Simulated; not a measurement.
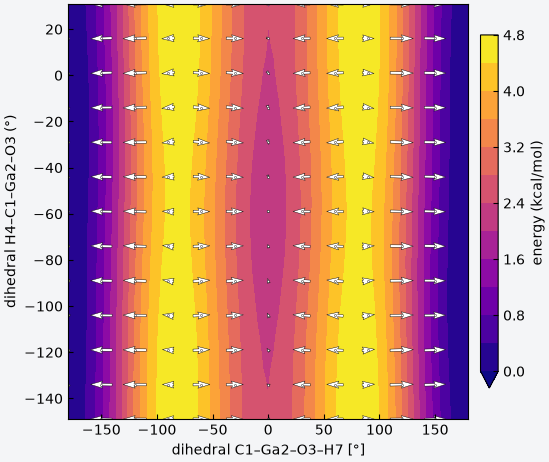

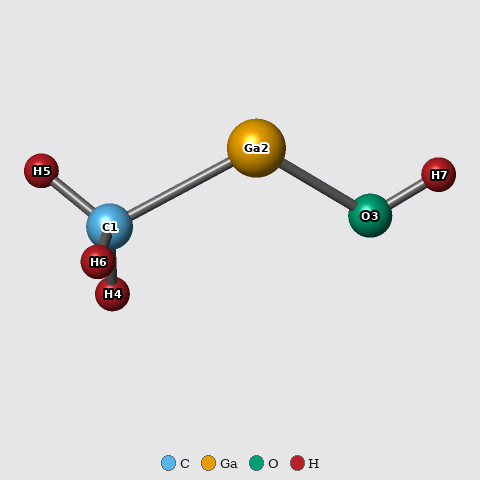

Energy landscape of CH₄GaO, SMILES [CH3][Ga][OH], spin multiplicity 2. Coordinates scanned: (1) dihedral C1–Ga2–O3–H7; (2) dihedral H4–C1–Ga2–O3. Nothing is relaxed (all other coordinates rigid). Grid: 12 × 13 points. All energies are given in kcal/mol relative to the lowest grid point. Theory: UKS PBE0-D4/def2-TZVP.

The picture shows filled contours, dots at the grid points, arrows along the force (downhill), their lengths compressed. Between grid points the surface is interpolated. The second picture is the structure at the lowest point.

Question: Describe this landscape.

Answer: The lowest grid point is at dihedral C1–Ga2–O3–H7 = −180°, dihedral H4–C1–Ga2–O3 = −14°. The same energy is found at dihedral C1–Ga2–O3–H7 = −180°, dihedral H4–C1–Ga2–O3 = −104°. Some other grid points that lie below all their computed neighbours, which need not make them true minima: dihedral C1–Ga2–O3–H7 = 0°, dihedral H4–C1–Ga2–O3 = −59° (2.18 kcal/mol higher). The highest grid point, dihedral C1–Ga2–O3–H7 = 90°, dihedral H4–C1–Ga2–O3 = 16°, lies 4.68 kcal/mol above the lowest.

The values on the grid:

```csv
"dihedral H4–C1–Ga2–O3 ↓, dihedral C1–Ga2–O3–H7 →",−180,−150,−120,−90,−60,−30,0,30,60,90,120,150
31,0.10,1.05,3.19,4.68,4.35,3.08,2.40,3.00,4.28,4.68,3.26,1.11
16,0.06,1.00,3.16,4.67,4.35,3.07,2.40,3.00,4.28,4.68,3.25,1.08
1,0.02,0.95,3.11,4.62,4.31,3.04,2.37,2.97,4.25,4.66,3.24,1.06
−14,0.00,0.92,3.06,4.56,4.25,2.98,2.32,2.93,4.20,4.62,3.21,1.04
−29,0.00,0.91,3.02,4.50,4.17,2.91,2.25,2.87,4.14,4.55,3.16,1.03
−44,0.01,0.93,3.02,4.46,4.11,2.85,2.20,2.83,4.10,4.49,3.10,1.00
−59,0.01,0.96,3.05,4.45,4.08,2.82,2.18,2.82,4.08,4.45,3.05,0.96
−74,0.01,1.00,3.10,4.49,4.10,2.83,2.20,2.85,4.11,4.46,3.02,0.93
−89,0.00,1.03,3.16,4.55,4.14,2.87,2.25,2.91,4.17,4.50,3.02,0.91
−104,0.00,1.04,3.21,4.62,4.20,2.93,2.32,2.98,4.25,4.56,3.06,0.92
−119,0.02,1.06,3.24,4.66,4.25,2.97,2.37,3.04,4.31,4.62,3.11,0.95
−134,0.05,1.08,3.25,4.68,4.28,3.00,2.40,3.07,4.35,4.67,3.16,1.00
−149,0.10,1.10,3.26,4.68,4.28,3.00,2.40,3.08,4.35,4.68,3.19,1.05
```

The whole map (156 points run) took 38 min on 1 thread of Arm Neoverse N1 (shared host).
